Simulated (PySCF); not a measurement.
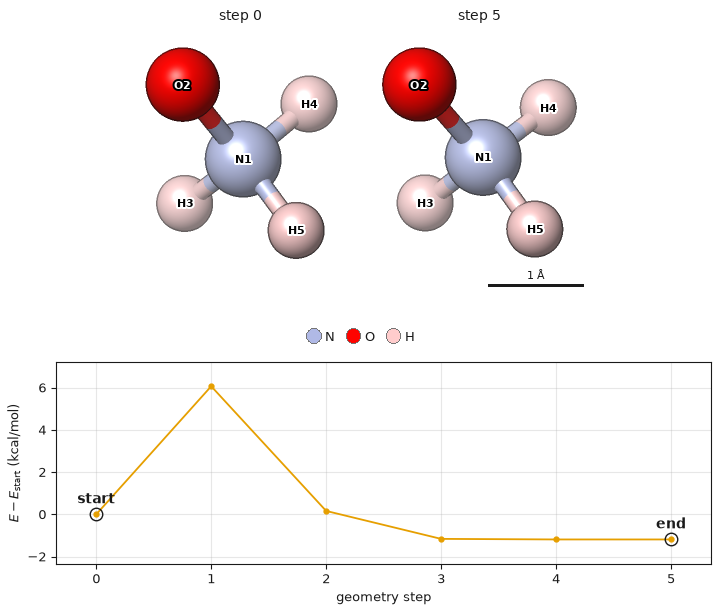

First and last geometry of a relaxation of NH3O, with the history of the run. Style: ball-and-stick. Shown from a free direction.

The start comes from GFN2-xTB. Its atoms were then displaced at random by about 0.01 Å.

All numbers below come from PBE0-D3(BJ)/def2-TZVP geometry optimisation, gas phase (PySCF). 

Q: Read the history and describe the run.

A: It converged. After 5 geometry steps the energy has fallen by 1.19 kcal/mol. H4 moves most after the best rigid fit: 0.038 Å. By element the largest moves are H 0.038 Å, O 0.031 Å, N 0.021 Å. Near-neighbour distances that change, for instance: N1–H4 1.066 → 1.034 Å, N1–O2 1.319 → 1.338 Å, N1–H5 1.050 → 1.034 Å, N1–H3 1.039 → 1.034 Å. Bond angles that change, for instance: O2–N1–H4 109.2° → 113.4°, H3–N1–H5 107.4° → 105.3°. Cost: 15 s on 1 thread of Arm Neoverse N1, on a shared host.
